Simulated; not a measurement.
# CmSi3: the cost of one run

Method: DFT PBE+U (U_eff = 2 eV on Cm 5f), scalar-relativistic, plane waves, PAW.

2 further runs of the same task are left out: 2 that didn't finish.

## 1. Starting point

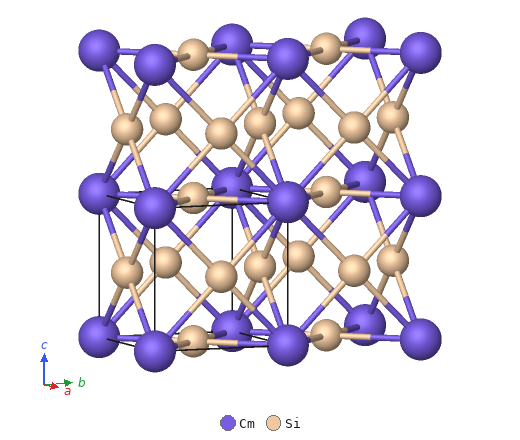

The starting structure, seen slightly off an axis (curium blue, silicon light orange). 1×2×2 cells are drawn. Atoms on the faces are drawn again on the opposite ones.

Coordinates:

```cif
data_structure
_symmetry_space_group_name_H-M 'Pm-3m'
_symmetry_Int_Tables_number 221
_cell_length_a 4.5278
_cell_length_b 4.5278
_cell_length_c 4.5278
_cell_angle_alpha 90.000
_cell_angle_beta 90.000
_cell_angle_gamma 90.000
_cell_volume 92.83
loop_
_atom_site_label
_atom_site_type_symbol
_atom_site_symmetry_multiplicity
_atom_site_Wyckoff_symbol
_atom_site_fract_x
_atom_site_fract_y
_atom_site_fract_z
_atom_site_occupancy
Cm1 Cm 1 a 0.00000 0.00000 0.00000 1
Si1 Si 3 c 0.00000 0.50000 0.50000 1
```

The moments start at Cm 7.00 μB.

## 2. Seeding the open shells on a coarse mesh

Input file input.yaml:

```yaml
crystal:
  lattice:
    - [4.5278210587, 0.0, 0.0]
    - [0.0, 4.5278210587, 0.0]
    - [0.0, 0.0, 4.5278210587]
  atoms:
    - { symbol: Cm, position: [0.0, 0.0, 0.0], spin: 7.0 }
    - { symbol: Si, position: [0.0, 0.5, 0.5] }
    - { symbol: Si, position: [0.5, 0.5, 0.0] }
    - { symbol: Si, position: [0.5, 0.0, 0.5] }
basis:
  ecutwfc: 420
  ecutrho_ratio: 4
kpoints:
  mp_grid: { grid: [3, 3, 3] }
hamiltonian:
  xc: pbe
  hubbard: { sites: [{ species: Cm, l: f, u_eff: 2.0 }] }
scf:
  occupations: { method: gaussian, width: 0.05 }
output:
  forces: true
  stress: true
  eigenvalues: true
  populations: true
  hubbard: { sites: [{ species: Cm, l: f }] }
magnetization:
  spin_polarized: true
```

Run with:

```console
dft run input.yaml --threads 2 --pin off --max-ram 3072MiB --backend cpu --events-out ev --progress --plain --runs-dir out
```

What time and memory should one allow on 2 threads of Arm Neoverse V1, shared host?

About 2.2 s, with a peak of 0.38 GiB.
